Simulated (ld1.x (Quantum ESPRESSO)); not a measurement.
## Run report: Ti, pseudopotential generation

System: titanium (Ti, Z = 22), core [Ne] 3s2, reference valence 3p6 3d1 4s0 4p0 (an ion of charge +3), valence charge 10.
Method: RRKJ potential, Wu–Cohen, scalar-relativistic, made with ld1.x (Quantum ESPRESSO) 7.5.

## The input
```
 &input
   title='Ti', zed=22., rel=1, dft='WC', iswitch=3,
   config='[Ar] 3d1 4s0 4p0',
   nld=3, rlderiv=2.50, eminld=-7.0, emaxld=5.0, deld=0.02
 /
 &inputp
   pseudotype=2, tm=.false., lloc=-1, rcloc=1.05,
   nlcc=.false.,
   file_pseudopw='Ti.UPF', file_wfcaegen='ae.wfc', file_wfcncgen='nc.wfc', file_beta='beta', file_chi='chi'
 /
3
4S  1  0   0.00   0.00  2.30  2.30  0.0
3P  2  1   6.00   0.00  1.05  1.05  0.0
3D  3  2   1.00   0.00  1.55  1.55  0.0
 &test
   configts(1)='3p6 3d1 4s0 4p0'
 /
```

Run as:
```bash
ld1.x < Ti.in > Ti.out
```

## The program's output
```
     Program LD1 v.7.5
     --------------------------- All-electron run ----------------------------

     Ti
     scalar relativistic calculation

     atomic number is 22.00
     dft =WC   lsd =0 sic =0 latt =0  beta=0.20 tr2=1.0E-14
     Exchange-correlation= WC
                           (   1   4  11   4   0   0   0)
     mesh =1177 r(mesh) = 100.37945 a.u. xmin = -7.00 dx = 0.01250
     1 Ry =  13.60569312 eV, c = 137.03599908

     n l     nl                  e(Ry)          e(Ha)          e(eV)
     1 0     1S 1( 2.00)      -360.1838      -180.0919     -4900.5509
     2 0     2S 1( 2.00)       -41.9348       -20.9674      -570.5517
     2 1     2P 1( 6.00)       -35.1486       -17.5743      -478.2211
     3 0     3S 1( 2.00)        -6.9753        -3.4877       -94.9044
     3 1     3P 1( 6.00)        -5.2097        -2.6048       -70.8809
     3 2     3D 1( 1.00)        -2.5499        -1.2750       -34.6938
     4 0     4S 1( 0.00)        -1.9278        -0.9639       -26.2295
     4 1     4P 1( 0.00)        -1.5237        -0.7618       -20.7309

     final scf error:  4.7E-15 reached in  23 iterations

     Etot =   -1702.904603 Ry,    -851.452302 Ha,  -23169.197453 eV

     Ekin =    1717.371121 Ry,     858.685560 Ha,   23366.024450 eV
     Encl =   -4003.503103 Ry,   -2001.751552 Ha,  -54470.434641 eV
     Eh   =     664.687444 Ry,     332.343722 Ha,    9043.533385 eV
     Exc  =     -81.460065 Ry,     -40.730033 Ha,   -1108.320648 eV

     normalization and overlap integrals

     s(1S/1S) =  1.000000  <r> =   0.0696  <r2> =    0.0065  r(max) =   0.0455
     s(2S/2S) =  1.000000  <r> =   0.3252  <r2> =    0.1251  r(max) =   0.2682
     s(2P/2P) =  1.000000  <r> =   0.2900  <r2> =    0.1038  r(max) =   0.2196
     s(3S/3S) =  1.000000  <r> =   0.9929  <r2> =    1.1336  r(max) =   0.8685
     s(3P/3P) =  1.000000  <r> =   1.0562  <r2> =    1.3053  r(max) =   0.8904
     s(3D/3D) =  1.000000  <r> =   1.2581  <r2> =    1.9571  r(max) =   0.9245
     s(4S/4S) =  1.000000  <r> =   2.6243  <r2> =    7.7458  r(max) =   2.3904
     s(4P/4P) =  1.000000  <r> =   2.9717  <r2> =    9.9684  r(max) =   2.7087

     ------------------------ End of All-electron run ------------------------

     --------------------- Generating NC pseudopotential ---------------------

      Generating local potential from pseudized AE potential:
      Matching radius rcloc =   1.0500

      Local pseudo, rcloc= 1.061 Estimated cut-off energy=    20.88 Ry

      Wfc   4S  rcut= 2.302  Estimated cut-off energy=       23.10 Ry
     l=   0 Node at 0.09039716
      This function has    1 nodes for 0 < r <    2.302

 %%%%%%%%%%%%%%%%%%%%%%%%%%%%%%%%%%%%%%%%%%%%%%%%%%%%%%%%%%%%%%%%%%%%%%%%%%%%%%
     Error in routine compute_phi (1):
     phi has nodes before r_c
 %%%%%%%%%%%%%%%%%%%%%%%%%%%%%%%%%%%%%%%%%%%%%%%%%%%%%%%%%%%%%%%%%%%%%%%%%%%%%%

     stopping ...
```

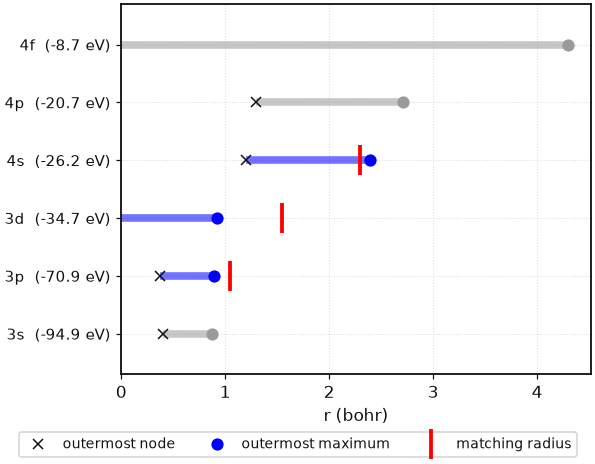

Fig. 1: Outer shells of the all-electron reference atom: each bar runs from the outermost node (or the nucleus) to the outermost maximum of u(r); the tick is the radius chosen for the pseudo-wave. Shells without a tick have no pseudo-wave of their own. Levels, nodes and maxima are from ld1.x, scalar-relativistic.

- Radii against the shells: 3p: 1.05 bohr, outside the maximum; 3d: 1.55 bohr, outside the maximum; 4s: 2.30 bohr, between node and maximum.

## What the run reported

```
quantity                      value
 outcome        ended with an error
hardware  1 CPU thread, shared host
```

## Diagnosis

The generator stopped with the message “compute_phi: phi has nodes before r_c”. In words: the RRKJ expansion in Bessel functions gave a pseudo-wave with a node inside its radius.

Cost: the run behind this lasted 0.07 s of wall time on one thread (processor not recorded).
